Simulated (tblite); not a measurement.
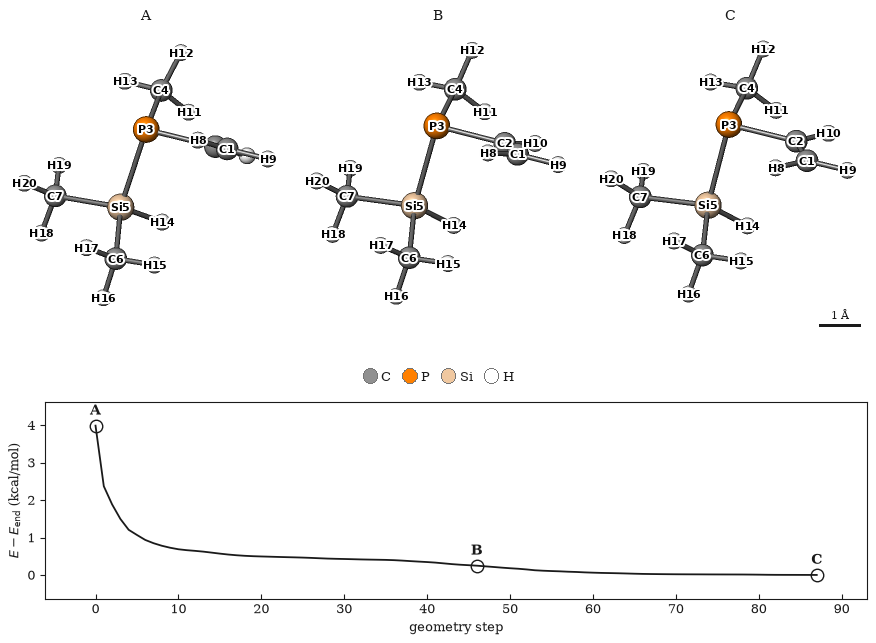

Frames of a relaxation of C$_{5}$H$_{13}$PSi, marked on the history of the run. Style: ball-and-stick. Shown from a free direction.

Computed with GFN2-xTB geometry optimisation, gas phase (tblite 0.8.0). 

**Describe the path.**

After 87 geometry steps the energy has fallen by 3.99 kcal/mol. H8 moves most after the best rigid fit: 0.72 Å. By element the largest moves are H 0.72 Å, C 0.32 Å, P 0.13 Å, Si 0.10 Å. Among the contacts that change: Si5–C6 1.845 → 1.901 Å, Si5–C7 1.859 → 1.905 Å, C2–P3 1.843 → 1.812 Å, P3–Si5 2.238 → 2.259 Å. Bond angles that change, for instance: P3–Si5–H14 107.5° → 114.9°, P3–C2–H10 122.1° → 116.2°, C1–C2–P3 119.1° → 123.2°. Among other motions, groups turn about C2–P3 by about 25°. The run took 0.74 s on 1 thread of Arm Neoverse V1 (shared host). From step 0 to 46: H atoms move most (0.33 Å), energy −3.74 kcal/mol. From step 46 to 87: H8 moves most (0.40 Å), energy −0.25 kcal/mol.

```
step  E − E(0), kcal/mol
   0                0.00
   1               -1.62
   2               -2.10
   3               -2.49
   4               -2.78
   5               -2.92
   6               -3.05
   7               -3.14
   8               -3.21
   9               -3.26
  10               -3.30
  14               -3.39
  18               -3.48
  22               -3.51
  26               -3.53
  30               -3.56
  34               -3.58
  38               -3.62
  42               -3.68
  46               -3.74
  51               -3.82
  55               -3.88
  59               -3.92
  63               -3.94
  67               -3.96
  71               -3.97
  75               -3.97
  79               -3.98
  83               -3.99
  87               -3.99
```
